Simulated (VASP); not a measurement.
# The band structure of TiTe₂, by element

TiTe₂ in the trigonal space group P3̄m1; a = 3.801 Å and c = 6.557 Å. An r²SCAN calculation by VASP (7 × 7 × 4 k-points). The size of the dots shows how much of each state lies on each element, as shares of the weight projected on atoms.

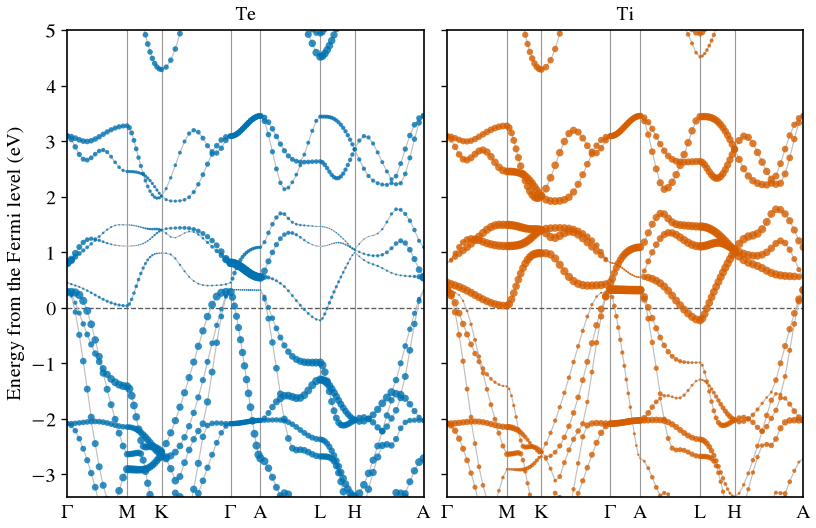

Within 0.3 eV of the Fermi level the states on these lines have 62 % of their weight on Ti and 38 % on Te. No spin–orbit coupling is included, which for Te changes the bands noticeably.

The run (VASP, SCF and bands, r2SCAN+D4, TiTe2, 3 atoms, k-mesh 7×7×4, cutoff 400 eV) took 8.3 min on 1 MPI rank of Intel Xeon Platinum 8259CL at 2.50GHz (Skylake/Cascade Lake), shared host.
